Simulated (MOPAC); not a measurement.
**Geometry relaxation of GeBH5 (part 2 of 2)**

GeBH5; PM6-DH+, closed shell, dispersion DH+, COSMO solvent acetonitrile (MOPAC 23.2.5). The run did not end well. The geometry comes from this level: PBE0-D4/def2-TZVP.

Geometry of the input (Å):
```
B  0.0075  -1.2198  0.2681
Ge 0.0489  0.7861  -0.1834
H  -1.0444  -1.7846  0.3128
H  0.9977  -1.8493  0.4886
H  -0.6011  1.0197  -1.5622
H  -0.7998  1.5662  0.8407
H  1.4525  1.4137  -0.2103
```

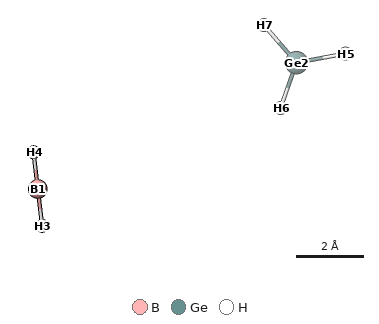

The geometry at step 98 of the log (ball-and-stick view, seen at a tilt; atoms are numbered from 1 in the order of the input).

Trajectory as extended XYZ, continued
```
7
Properties=species:S:1:pos:R:3:forces:R:3 step=41 energy=3.07737
B    -0.1397   -5.9767    1.0669    0.0005   0.0149  -0.0066
Ge    0.1202    4.3499   -0.8008    0.0080   0.0261   0.0073
H    -1.2446   -5.9943    1.4184    0.0449  -0.0074  -0.0126
H     0.9643   -5.9525    0.7132   -0.0456  -0.0100   0.0194
H    -0.5281    4.3274   -2.1547   -0.0065  -0.0049  -0.0077
H    -0.7160    4.6334    0.4129   -0.0378  -0.0097   0.0142
H     1.6052    4.5447   -0.7016    0.0365  -0.0090  -0.0139
7
Properties=species:S:1:pos:R:3:forces:R:3 step=47 energy=3.07402
B    -0.1727   -7.1190    1.2524   -0.0072  -0.0061  -0.0195
Ge    0.1481    5.2377   -0.9367   -0.0020   0.0171   0.0082
H    -1.2320   -7.1563    1.7178   -0.0026   0.0036   0.0111
H     0.8835   -7.0841    0.7798    0.0097   0.0024   0.0083
H    -0.4994    5.2241   -2.2900   -0.0227  -0.0023  -0.0345
H    -0.7058    5.4486    0.2804    0.0177  -0.0082  -0.0002
H     1.6396    5.3810   -0.8495    0.0072  -0.0065   0.0266
7
Properties=species:S:1:pos:R:3:forces:R:3 step=52 energy=3.07302
B    -0.1811   -7.3723    1.2914    0.0001  -0.0078  -0.0019
Ge    0.1512    5.4557   -0.9722   -0.0003   0.0098  -0.0290
H    -1.2284   -7.4134    1.7847    0.0157   0.0054  -0.0078
H     0.8659   -7.3344    0.7972   -0.0158   0.0026   0.0096
H    -0.4952    5.4157   -2.3269   -0.0059   0.0014   0.0031
H    -0.6959    5.6217    0.2543   -0.0104  -0.0019   0.0122
H     1.6448    5.5590   -0.8741    0.0166  -0.0095   0.0137
7
Properties=species:S:1:pos:R:3:forces:R:3 step=57 energy=3.07064
B    -0.1724   -7.0582    1.2399    0.0043   0.0024   0.0099
Ge    0.1454    5.2436   -0.9394   -0.0021   0.0002   0.0009
H    -1.2333   -7.0931    1.7022   -0.0025   0.0002  -0.0069
H     0.8899   -7.0223    0.7808   -0.0019  -0.0028  -0.0031
H    -0.5062    5.1595   -2.2888    0.0041   0.0043  -0.0036
H    -0.7027    5.3854    0.2905   -0.0021  -0.0016   0.0006
H     1.6405    5.3170   -0.8310    0.0002  -0.0028   0.0022
7
Properties=species:S:1:pos:R:3:forces:R:3 step=62 energy=3.07079
B    -0.1703   -7.0182    1.2356   -0.0036  -0.0011  -0.0061
Ge    0.1443    5.2157   -0.9348   -0.0019  -0.0005  -0.0042
H    -1.2347   -7.0527    1.6902    0.0023   0.0019   0.0009
H     0.8927   -6.9839    0.7782    0.0013  -0.0009   0.0052
H    -0.5060    5.1293   -2.2849    0.0054   0.0047   0.0013
H    -0.7041    5.3557    0.2950   -0.0047  -0.0011   0.0013
H     1.6394    5.2860   -0.8249    0.0014  -0.0030   0.0017
7
Properties=species:S:1:pos:R:3:forces:R:3 step=67 energy=3.07073
B    -0.1695   -6.9769    1.2287   -0.0037  -0.0069   0.0005
Ge    0.1431    5.2052   -0.9312   -0.0040  -0.0026   0.0024
H    -1.2371   -7.0087    1.6754   -0.0022   0.0047  -0.0005
H     0.8977   -6.9474    0.7812    0.0059   0.0020   0.0000
H    -0.4996    5.1016   -2.2828   -0.0045   0.0053  -0.0139
H    -0.7116    5.3157    0.2969   -0.0037   0.0008   0.0042
H     1.6382    5.2424   -0.8139    0.0123  -0.0034   0.0074
7
Properties=species:S:1:pos:R:3:forces:R:3 step=72 energy=3.07205
B    -0.1655   -6.8237    1.2040    0.0027   0.0011   0.0034
Ge    0.1365    5.1397   -0.9149    0.0330  -0.0319   0.0118
H    -1.2487   -6.8360    1.6145    0.0169   0.0007  -0.0105
H     0.9182   -6.8108    0.7944   -0.0197  -0.0021   0.0070
H    -0.4682    5.0148   -2.2835   -0.0144   0.0131   0.0185
H    -0.7417    5.1702    0.3035    0.0188   0.0031  -0.0411
H     1.6306    5.0778   -0.7637   -0.0374   0.0160   0.0108
7
Properties=species:S:1:pos:R:3:forces:R:3 step=78 energy=3.06902
B    -0.1663   -6.8626    1.2102   -0.0038   0.0010   0.0028
Ge    0.1395    5.1382   -0.9185    0.0036  -0.0005  -0.0041
H    -1.2432   -6.8837    1.6354    0.0043   0.0007  -0.0043
H     0.9104   -6.8409    0.7849   -0.0005  -0.0020   0.0014
H    -0.4868    5.0286   -2.2782   -0.0054   0.0044   0.0028
H    -0.7267    5.2180    0.3044    0.0008   0.0017  -0.0075
H     1.6343    5.1344   -0.7840    0.0010  -0.0054   0.0088
7
Properties=species:S:1:pos:R:3:forces:R:3 step=83 energy=3.06886
B    -0.1633   -6.7530    1.1924   -0.0050  -0.0033   0.0044
Ge    0.1386    5.0582   -0.9060   -0.0047   0.0003  -0.0005
H    -1.2495   -6.7628    1.5936    0.0045   0.0026  -0.0048
H     0.9229   -6.7440    0.7916    0.0005   0.0003   0.0004
H    -0.4727    4.9730   -2.2740   -0.0015   0.0042  -0.0041
H    -0.7450    5.1294    0.3047   -0.0015   0.0023  -0.0008
H     1.6304    5.0312   -0.7480    0.0077  -0.0064   0.0054
7
Properties=species:S:1:pos:R:3:forces:R:3 step=88 energy=3.07102
B    -0.1756   -7.1513    1.2576    0.0199   0.0039  -0.0287
Ge    0.1530    5.3481   -0.9548    0.0245  -0.0057   0.0037
H    -1.2730   -7.0948    1.6086   -0.1162   0.0034   0.0473
H     0.9203   -7.2058    0.8983    0.0964  -0.0073  -0.0185
H    -0.3411    5.4935   -2.3657    0.0389   0.0062   0.0157
H    -0.8403    5.3586    0.1699   -0.0006  -0.0020   0.0140
H     1.6180    5.1835   -0.6597   -0.0630   0.0015  -0.0335
7
Properties=species:S:1:pos:R:3:forces:R:3 step=93 energy=3.06950
B    -0.2003   -7.9691    1.3873    0.0044   0.0307  -0.0223
Ge    0.1679    5.9635   -1.0488    0.0025   0.0002  -0.0450
H    -1.2904   -7.8759    1.7716    0.0521  -0.0195  -0.0102
H     0.8883   -8.0511    0.9952   -0.0564  -0.0106   0.0325
H    -0.2213    6.2630   -2.4709    0.0246  -0.0014   0.0745
H    -0.8876    5.9057    0.0178    0.0198  -0.0009  -0.0180
H     1.6046    5.6958   -0.6979   -0.0470   0.0015  -0.0115
7
Properties=species:S:1:pos:R:3:forces:R:3 step=98 energy=3.07279
B    -0.2114   -8.2837    1.4348    0.0493   0.0035  -0.0167
Ge    0.1666    6.1792   -1.0866    0.0346   0.0218  -0.0997
H    -1.3008   -8.1543    1.7966   -0.0756   0.0038   0.0235
H     0.8797   -8.4100    1.0716    0.0263  -0.0066  -0.0068
H    -0.0930    6.6639   -2.4893   -0.0050  -0.0203   0.1094
H    -0.9527    6.0999   -0.0902    0.0153   0.0012  -0.0194
H     1.5729    5.8368   -0.6826   -0.0449  -0.0033   0.0097
7
Properties=species:S:1:pos:R:3:forces:R:3 step=103 energy=3.07258
B    -0.1875   -7.4722    1.3033   -0.0008   0.0023   0.0013
Ge    0.1415    5.5294   -1.0058    0.0366   0.0146  -0.0246
H    -1.3106   -7.2995    1.5336    0.0431  -0.0090  -0.0097
H     0.9356   -7.6442    1.0727   -0.0422   0.0069   0.0086
H    -0.0181    6.1573   -2.3615   -0.0149   0.0065   0.0190
H    -1.0194    5.4968   -0.0553    0.0069  -0.0062  -0.0048
H     1.5198    5.1643   -0.5327   -0.0288  -0.0151   0.0102
7
Properties=species:S:1:pos:R:3:forces:R:3 step=109 energy=3.07391
B    -0.1825   -7.2760    1.2711    0.0169   0.0029  -0.0036
Ge    0.1306    5.3607   -1.0037    0.0073   0.0146   0.0202
H    -1.3097   -7.0685    1.4325   -0.0125  -0.0031   0.0035
H     0.9455   -7.4816    1.1088   -0.0041   0.0001   0.0004
H     0.0772    6.1317   -2.2928   -0.0186  -0.0028   0.0263
H    -1.0675    5.3288   -0.0963    0.0228   0.0010  -0.0431
H     1.4677    4.9369   -0.4651   -0.0117  -0.0127  -0.0038
7
Properties=species:S:1:pos:R:3:forces:R:3 step=114 energy=3.07314
B    -0.1761   -7.0432    1.2337    0.0157  -0.0041  -0.0067
Ge    0.1307    5.1915   -0.9869   -0.0011  -0.0268   0.0697
H    -1.3054   -6.7942    1.3031    0.0169  -0.0064   0.0045
H     0.9535   -7.2926    1.1619   -0.0324   0.0103   0.0027
H     0.2083    6.1333   -2.1491    0.0096   0.0584  -0.0694
H    -1.1459    5.1099   -0.2004   -0.0025  -0.0159   0.0007
H     1.3961    4.6272   -0.4080   -0.0062  -0.0154  -0.0014
7
Properties=species:S:1:pos:R:3:forces:R:3 step=119 energy=3.07266
B    -0.1830   -7.2689    1.2684    0.0041  -0.0076   0.0088
Ge    0.1496    5.4154   -0.9911   -0.0063  -0.0430   0.0627
H    -1.3048   -6.9867    1.2959   -0.0209   0.0053  -0.0005
H     0.9385   -7.5536    1.2437    0.0170   0.0024  -0.0078
H     0.3678    6.5050   -2.0045   -0.0036  -0.0513   0.0552
H    -1.2213    5.1955   -0.4062    0.1047   0.0203  -0.0548
H     1.3145    4.6253   -0.4519   -0.0951   0.0740  -0.0635
7
Properties=species:S:1:pos:R:3:forces:R:3 step=124 energy=3.06994
B    -0.1889   -7.4694    1.3017   -0.0005  -0.0025   0.0014
Ge    0.1634    5.6016   -0.9715   -0.0543   0.0150  -0.0410
H    -1.3089   -7.1783    1.3223   -0.0144   0.0018   0.0030
H     0.9308   -7.7617    1.2813    0.0150   0.0009  -0.0041
H     0.4491    6.7578   -1.8895   -0.0057  -0.0426   0.0454
H    -1.2492    5.2979   -0.5590    0.0258   0.0208  -0.0149
H     1.2650    4.6841   -0.5311    0.0340   0.0066   0.0101
7
Properties=species:S:1:pos:R:3:forces:R:3 step=129 energy=3.06803
B    -0.1878   -7.4279    1.2952    0.0043  -0.0016  -0.0008
Ge    0.1604    5.5635   -0.9703   -0.0054  -0.0094  -0.0245
H    -1.3081   -7.1382    1.3151   -0.0132   0.0004   0.0041
H     0.9326   -7.7182    1.2748    0.0091   0.0014  -0.0029
H     0.4373    6.7135   -1.8948    0.0095   0.0031   0.0085
H    -1.2486    5.2750   -0.5435   -0.0093  -0.0064   0.0039
H     1.2754    4.6643   -0.5222    0.0049   0.0124   0.0117
7
Properties=species:S:1:pos:R:3:forces:R:3 step=134 energy=3.06966
B    -0.1868   -7.3930    1.2897    0.0069  -0.0002  -0.0023
Ge    0.1569    5.5272   -0.9763    0.0099  -0.0060  -0.0105
H    -1.3068   -7.1022    1.3021   -0.0180   0.0006   0.0049
H     0.9335   -7.6837    1.2762    0.0113  -0.0002  -0.0022
H     0.4486    6.7024   -1.8658    0.0048  -0.0161   0.0215
H    -1.2576    5.2494   -0.5554    0.0279  -0.0058   0.0003
H     1.2734    4.6320   -0.5162   -0.0427   0.0277  -0.0116
7
Properties=species:S:1:pos:R:3:forces:R:3 step=140 energy=3.07072
B    -0.1903   -7.5093    1.3088    0.0130   0.0079  -0.0049
Ge    0.1538    5.6082   -1.0064    0.0111  -0.0184   0.0053
H    -1.3110   -7.2207    1.3186   -0.0170  -0.0045   0.0061
H     0.9317   -7.7945    1.2970    0.0041  -0.0031  -0.0009
H     0.5209    6.8743   -1.7240   -0.0149   0.0081   0.0050
H    -1.2795    5.3082   -0.6761    0.0145   0.0134  -0.0095
H     1.2357    4.6658   -0.5635   -0.0109  -0.0033  -0.0010
7
Properties=species:S:1:pos:R:3:forces:R:3 step=145 energy=3.07062
B    -0.1931   -7.6146    1.3257    0.0120   0.0080  -0.0021
Ge    0.1603    5.6861   -1.0203    0.0060  -0.0443   0.0159
H    -1.3157   -7.3342    1.3424   -0.0200  -0.0037   0.0047
H     0.9307   -7.8916    1.3082    0.0081  -0.0040  -0.0024
H     0.5481    7.0109   -1.6070    0.0126   0.0208  -0.0031
H    -1.2891    5.3726   -0.7856    0.0159  -0.0023  -0.0005
H     1.2201    4.7028   -0.6091   -0.0346   0.0254  -0.0126
7
Properties=species:S:1:pos:R:3:forces:R:3 step=150 energy=3.07245
B    -0.1988   -7.8616    1.3656   -0.0273  -0.0120   0.0093
Ge    0.1698    5.8746   -1.0548   -0.0215   0.1789  -0.0497
H    -1.3284   -7.6068    1.4108    0.0299  -0.0001  -0.0026
H     0.9286   -8.1226    1.3230   -0.0026   0.0126  -0.0066
H     0.5906    7.2796   -1.4266   -0.0570  -0.2344   0.0690
H    -1.2926    5.5344   -0.9615    0.0681   0.0317  -0.0112
H     1.1920    4.8343   -0.7021    0.0104   0.0233  -0.0082
```

What the run reported

```csv
quantity,value
outcome,not converged
total energy,−7.365802 hartree
dispersion energy,−0.000012 hartree
heat of formation,70.85 kcal/mol
basis functions,13
largest force,0.251 eV/Å
HOMO,−8.48 eV
LUMO,0.53 eV
dipole moment,66.98 D
hardware,"1 thread of Arm Neoverse N1, 54 GiB of memory available, shared host"
wall time,23 s
peak memory,0.12 GiB
```

Settings noted for this run: ase_opt; cycles; fmax; gnorm; opt; relscf. The run did not converge. Its last values aren't those of a finished run.
